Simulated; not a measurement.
**BrGaH₄O: density, localisation and related maps**

```yaml
atoms:
  - { symbol: Ga, position_ang: [-0.8497, -0.4551, -0.1620] }
  - { symbol: Br, position_ang: [0.6772, -2.1004, 0.6451] }
  - { symbol: H, position_ang: [-1.1992, -0.6174, -1.6742] }
  - { symbol: H, position_ang: [-1.7011, 0.2048, 0.9768] }
  - { symbol: H, position_ang: [1.5330, 0.3733, 0.0004] }
  - { symbol: O, position_ang: [0.7876, 0.9566, -0.2378] }
  - { symbol: H, position_ang: [0.7522, 1.6382, 0.4518] }
```

Theory: RKS B3LYP-D4/def2-SVP.

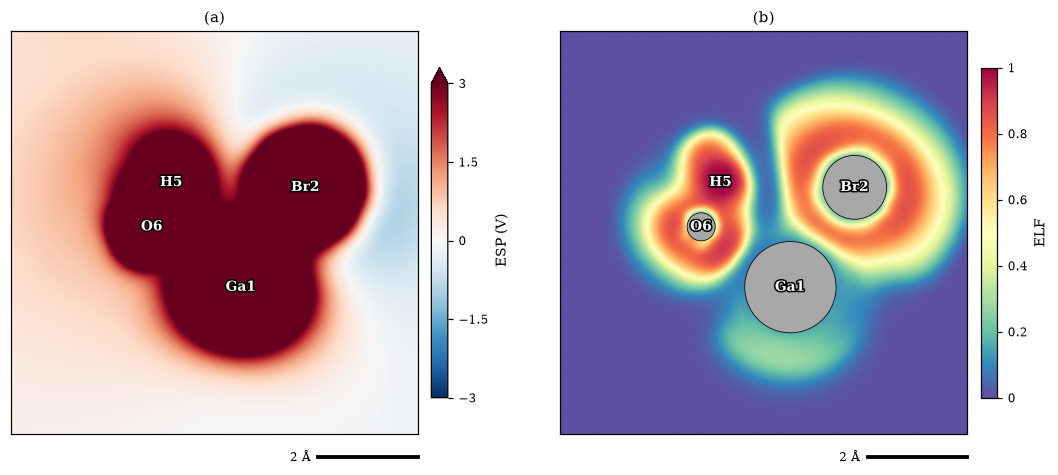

Figure 1. (a) molecular electrostatic potential; (b) electron localisation function on the plane of atoms Br2, Ga1 and O6. Grey discs cover the atomic cores in the ELF map.

Describe what can be read from this map.

Answer. Atoms in the plane: Ga, Br, H and O. Ga–O (2.16 Å): the ELF peaks at about 0.90 in the valence shell of O, 0.6 Å from its nucleus, and is about 0.15 at the midpoint. Ga–Br (2.39 Å): the ELF peaks at about 0.80 in the valence shell of Br, 1.0 Å from its nucleus, and is about 0.65 at the midpoint. O–H (0.98 Å): the ELF climbs to about 1 towards the hydrogen, as it does in any bond to H; a covalent bond by its length. The ELF also peaks beside Br2, away from the bonds: lone-pair regions. In this plane, outside the dense part of the molecule, the potential is most negative (−0.9 V) near Br2.

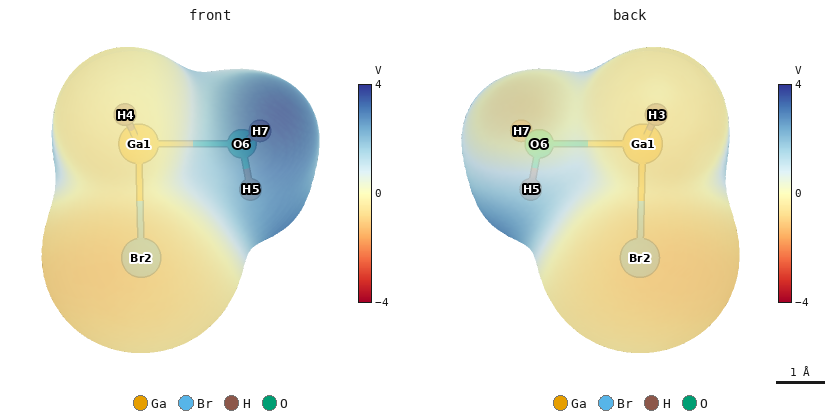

Figure 2. The molecular electrostatic potential painted on the density surface at 0.002 e/bohr³, seen from the front and from behind; the colour scale runs from red (negative) to blue (positive).

Describe the electrostatic potential map.

Answer. The most negative region (about −1.0 V) lies over Br2, the most positive (about +3.5 V) over H7.

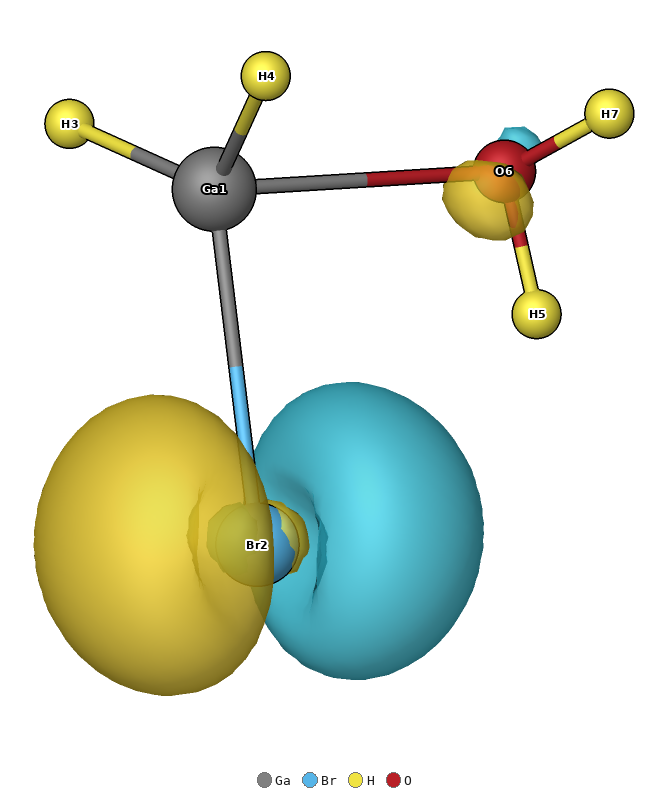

Figure 3. The HOMO−1 at ±0.2 Å⁻³ᐟ² (yellow and cyan are the two phases), seen at a tilt.

What is the character of this orbital?

Answer. It lies mainly on Br2 (about 90 %); largely a lone pair of Br2. Its energy is −7.57 eV.

The B3LYP-D4/def2-SVP relaxation behind this (7 atoms in its input) took 22 s of wall time on 2 threads of Arm Neoverse V2, with a peak memory of 0.22 GiB. Launch command: `dft run input.yaml --threads 2 --pin off --max-ram 3072MiB --backend cpu --events-out ev --progress --plain --runs-dir out`. The host was shared, so the time is rough. The program was a development build.
